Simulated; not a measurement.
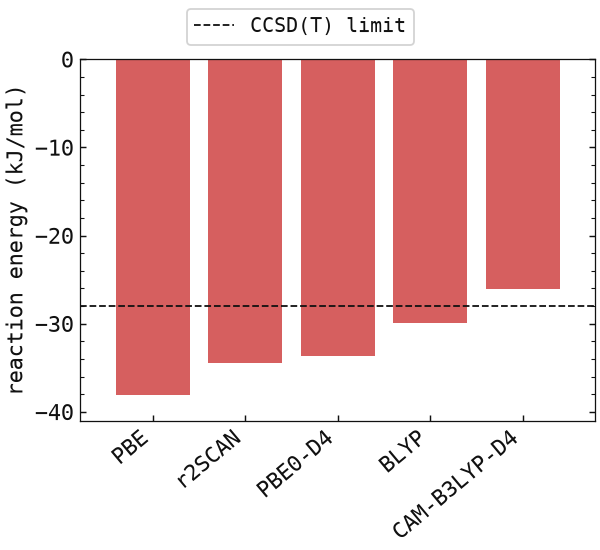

Electronic reaction energy of BSi₂H₆Cl ([SiH3]B[SiH2]Cl) + AlPNH₅ (N[PH][AlH2]) → BSiPNH₇ (NPB[SiH3]) + AlSiH₄Cl ([AlH2][SiH2]Cl) (SMILES in brackets) at several levels (functionals in def2-TZVPP unless a basis is named), isolated molecules at PBE0-D4 triple-zeta geometries, minima by their frequencies, no zero-point or thermal terms. The line is frozen-core CCSD(T) at the basis limit (MP2 extrapolated from triple and quadruple zeta, plus CCSD(T) less MP2 in a smaller set). No dispersion term is added to PBE, r2SCAN and BLYP.

**Which level comes closest to the line (CCSD(T) limit), and which misses most?**

Closest BLYP (−29.9 kJ/mol) and CAM-B3LYP-D4 (−26.0 kJ/mol), against −28.0 kJ/mol; farthest PBE (−38.0 kJ/mol).

**Give the values.**

| level | kJ/mol | less CCSD(T) limit |
| --- | --- | --- |
| PBE | −38.0 | −10.0 |
| r2SCAN | −34.4 | −6.4 |
| PBE0-D4 | −33.7 | −5.7 |
| BLYP | −29.9 | −1.9 |
| CAM-B3LYP-D4 | −26.0 | 2.0 |
| CCSD(T) limit | −28.0 | 0.0 |

Note: one conformer of each flexible molecule.
